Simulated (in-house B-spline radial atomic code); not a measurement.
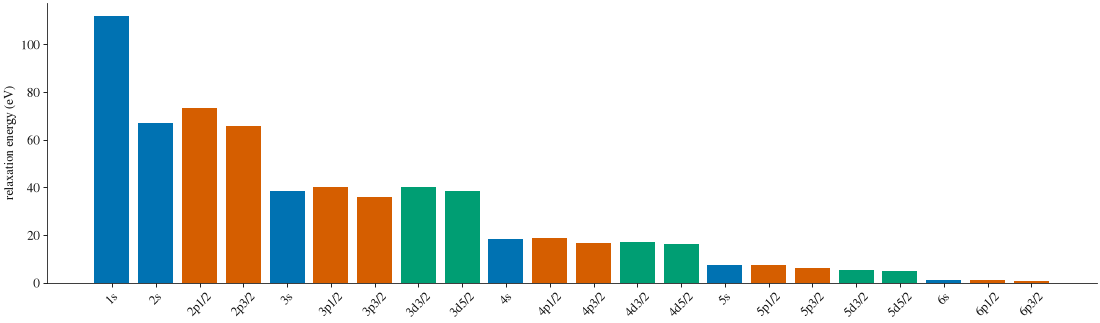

System: the einsteinium ion Es⁴⁺, configuration [Rn] 5f9 (open shells shared over both j by 2j + 1). Method: Dirac-Hartree-Fock, average of configuration, Fermi nucleus, basis-set limit; computed with an in-house B-spline radial code. One electron is taken from each of the shells shown in turn, and the ion is relaxed; bars are coloured by l. The plot shows the relaxation energy, Koopmans' value −ε less the difference of self-consistent energies.

Question: Read the relaxation energies.

Answer: Among the shells shown the largest bar is that of 1s. 1s: −ε = 139.5 keV, relaxed 139.4 keV, relaxation 112.0 eV; 2s: −ε = 27.05 keV, relaxed 26.99 keV, relaxation 67.0 eV; 2p1/2: −ε = 26.13 keV, relaxed 26.06 keV, relaxation 73.4 eV; 2p3/2: −ε = 20.58 keV, relaxed 20.51 keV, relaxation 65.7 eV; 3s: −ε = 7114 eV, relaxed 7076 eV, relaxation 38.5 eV; 3p1/2: −ε = 6694 eV, relaxed 6654 eV, relaxation 40.3 eV; 3p3/2: −ε = 5378 eV, relaxed 5342 eV, relaxation 36.0 eV; 3d3/2: −ε = 4727 eV, relaxed 4687 eV, relaxation 40.0 eV.

Time and hardware: 23 timed runs behind this took 1.2 to 2 s of wall time each (median 1.6 s), on one thread (processor not recorded).
